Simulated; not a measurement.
# Relaxation around Tl on the Al site in AlN

Tl on the Al site in AlN, a crystal with space group F4̄3m: charge state +1, in a supercell of 54 atoms whose total spin moment was set to 1 μB. The atoms were relaxed with r²SCAN.

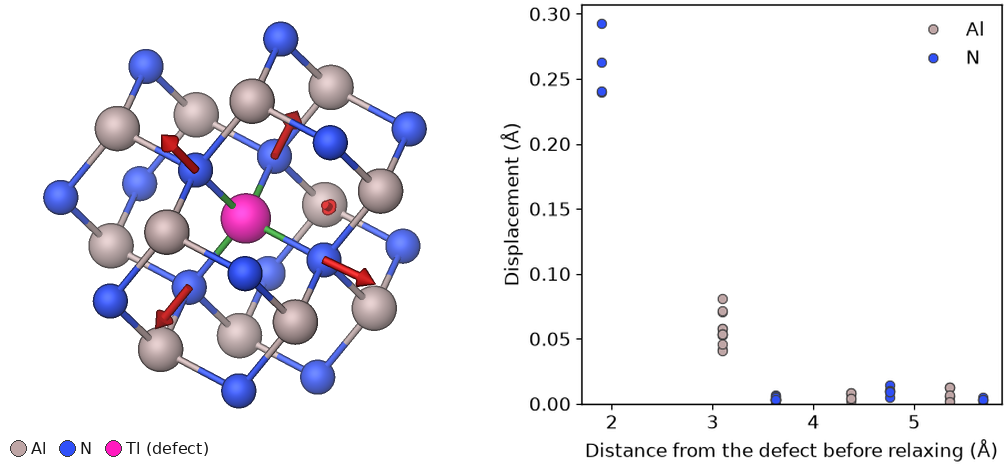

Left: the surroundings of the defect before relaxing, with arrows 5 times as long as the displacements. Right: how far each other atom moves.

The nearest neighbours of the Tl atom are four N. Their distance from it grows from 1.89 to 2.15 Å on average. They don't all do so alike: afterwards they lie between 2.12 and 2.22 Å away. The largest displacement of another atom is 0.29 Å; beyond 4.6 Å, half the shortest distance between a defect and its periodic image, no atom moves by more than 0.02 Å.

The run (relaxation of atoms, r2SCAN, spin-polarised, Al26TlN27, 54 atoms, charge +1, k-mesh 1×1×1, cutoff 500 eV) took 3.2 min on 4 threads of Intel Xeon Platinum 8259CL at 2.50GHz (Skylake/Cascade Lake), shared host.
